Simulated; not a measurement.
**GeF: geometry relaxation**

- system: GeF, multiplicity 2
- method: r2SCAN/def2-SVP, UKS

Figures and captions count atoms from 1; the log counts them from 0 in places.

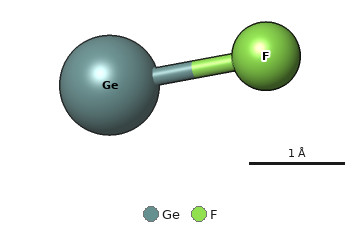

**Figure 1.** The starting structure (ball-and-stick view, seen at a tilt). Sticks mark near contacts. Bond lengths as drawn: F–Ge 1.77 Å.

### Input file
```yaml
crystal:
  periodic: [false, false, false]
  atoms:
    - {symbol: Ge, position_ang: [1.441700, -0.610700, -1.398400]}
    - {symbol: F, position_ang: [0.967400, -1.990600, -0.400200]}
basis:
  gaussian: {orbitals: def2-SVP}
magnetization: {spin_polarized: true, initial_magnetization: 1}
hamiltonian: {xc: {name: r2SCAN}}
relax: {}
```

Launch command:
```bash
dft run run.yaml --threads 1 --pin off --max-ram 3480MiB --events-out events.jsonl --progress --plain --runs-dir runs
```

### The program's output
```
The last accepted step is kept in runs//last_step.txt (removed where the run ends without a failure and the disk answers)
Functional definition: r2SCAN
  name "r2SCAN"
  parameter k0 = 0.174
  parameter k1 = 0.065
  parameter a1 = 4.9479
  exchange = r2scan_x(k0 = k0, k1 = k1, a1 = a1)
  correlation = r2scan_c
499 factors; their error is unknown
mean field evaluation 1: about -59222.0140 eV, gradient 2.5e1 eV
mean field evaluation 2: about -59185.4729 eV, gradient 1.0e2 eV
mean field evaluation 4: about -59223.9763 eV, gradient 2.9e0 eV
mean field evaluation 8: about -59223.9631 eV, gradient 2.9e-2 eV
mean field evaluation 16: about -59223.8240 eV, gradient 3.4e0 eV
mean field -59223.96315135 eV, -2176.4405023680 hartree, gradient 3.7e-5 eV, S^2 0.755090; 3 other end points of the search recorded, 0 dependent functions left out
the calculation of the forces begins
reference -59223.96315943 eV, -2176.4405026652 hartree; 21, 20 occupied and 25, 26 virtual orbitals, 499 factors
relax step   1: F+E_penalty+E_count = -59223.96315135 eV  Δ(F+E_penalty+E_count) = +0.000e0 eV  max|allowed force component| = 1.815e-1 eV/Å  Δτ_max = 0.0000 Å  (51 SCF iters, accepted)
these checks for a lower state are left out or cut short: starts, cluster_reference, orbital_swaps, neighbouring_geometries, increment
499 factors; their error is unknown
mean field evaluation 32: about -59223.9640 eV, gradient 3.3e-5 eV
mean field -59223.96397503 eV, -2176.4405326379 hartree, gradient 3.3e-5 eV, S^2 0.755090; 0 other end points of the search recorded, 0 dependent functions left out
the calculation of the forces begins
reference -59223.96398312 eV, -2176.4405329352 hartree; 21, 20 occupied and 25, 26 virtual orbitals, 499 factors
relax step   2: F+E_penalty+E_count = -59223.96397503 eV  Δ(F+E_penalty+E_count) = -8.237e-4 eV  max|allowed force component| = 8.872e-2 eV/Å  Δτ_max = 0.0024 Å  (31 SCF iters, accepted)
these checks for a lower state are left out or cut short: starts, cluster_reference, orbital_swaps, neighbouring_geometries, increment
499 factors; their error is unknown
mean field -59223.96422796 eV, -2176.4405419328 hartree, gradient 3.4e-5 eV, S^2 0.755090; 0 other end points of the search recorded, 0 dependent functions left out
the calculation of the forces begins
reference -59223.96423605 eV, -2176.4405422302 hartree; 21, 20 occupied and 25, 26 virtual orbitals, 499 factors
relax step   3: F+E_penalty+E_count = -59223.96422796 eV  Δ(F+E_penalty+E_count) = -2.529e-4 eV  max|allowed force component| = 1.447e-3 eV/Å  Δτ_max = 0.0023 Å  (31 SCF iters, accepted)
499 factors; their error is unknown
mean field evaluation 64: about -59223.8254 eV, gradient 3.4e0 eV
```

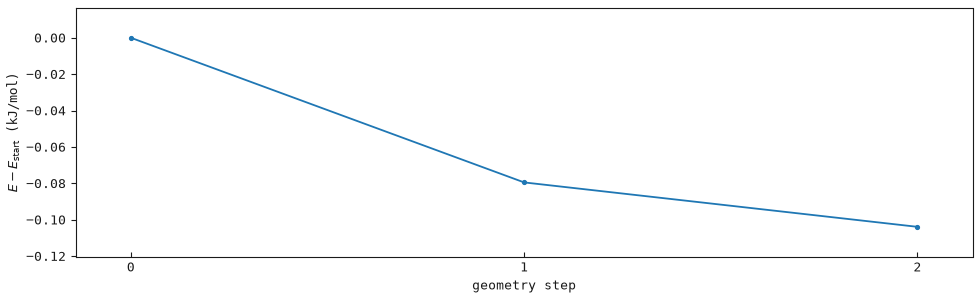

**Figure 2.** Progress of the relaxation, step by step (the first geometry is step 0 here and step 1 in the log). The largest moves after the best rigid fit, 0.005 Å, are those of Ge1 and F2. By element the largest moves are Ge 0.005 Å, F 0.005 Å. Distances before and after: Ge1–F2 1.768 → 1.759 Å. Over 2 geometry steps the energy falls by 0.10 kJ/mol. Largest force component: 0.18 eV/Å at the start, 0.0014 eV/Å at the end. (Atoms are counted from 1 in the order of the input.)

```
mean field -59223.96422796 eV, -2176.4405419328 hartree, gradient 3.4e-5 eV, S^2 0.755090; 4 other end points of the search recorded, 0 dependent functions left out
the calculation of the forces begins
reference -59223.96423605 eV, -2176.4405422302 hartree; 21, 20 occupied and 25, 26 virtual orbitals, 499 factors
Total energy: -59223.96423605 eV, -2176.4405422302 hartree
Atom 0 at     1.440458    -0.614313    -1.395787 Å, force     0.000497     0.001447    -0.001046 eV/Å
Atom 1 at     0.968642    -1.986987    -0.402813 Å, force    -0.000497    -0.001447     0.001046 eV/Å
Dipole moment:     0.092392     0.268801    -0.194447 e Å
```

### Trajectory as extended XYZ (Å, eV, eV/Å), 3 frames, from step=1 to step=3
```
2
Properties=species:S:1:pos:R:3:forces:R:3 step=1 energy=-59223.96315
Ge    1.4417   -0.6107   -1.3984   -0.0624  -0.1815   0.1313
F     0.9674   -1.9906   -0.4002    0.0624   0.1815  -0.1313
2
Properties=species:S:1:pos:R:3:forces:R:3 step=2 energy=-59223.96397
Ge    1.4411   -0.6126   -1.3971   -0.0305  -0.0887   0.0642
F     0.9680   -1.9887   -0.4015    0.0305   0.0887  -0.0642
2
Properties=species:S:1:pos:R:3:forces:R:3 step=3 energy=-59223.96423
Ge    1.4405   -0.6143   -1.3958    0.0005   0.0014  -0.0010
F     0.9686   -1.9870   -0.4028   -0.0005  -0.0014   0.0010
```

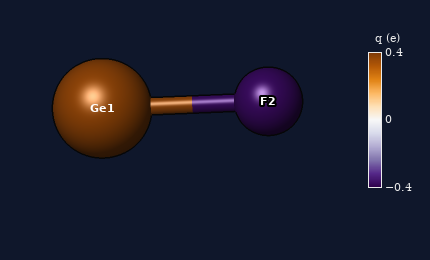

**Figure 3.** Mulliken charges, as the colour of each atom (ball-and-stick view, seen at a tilt; atoms are numbered from 1 in the order of the input). By element: Ge +0.38 and F −0.38 e.

### Key numbers

```tsv
quantity	value
outcome	converged
total energy	−2176.440542 hartree
basis functions	46
largest force	0.002 eV/Å
⟨S²⟩	0.755
SCF solution under orbital rotations	stable
dipole moment	1.65 D
hardware	1 thread of Arm Neoverse V1, 24 GiB of memory available, shared host
wall time	11 s
peak memory	0.12 GiB
```
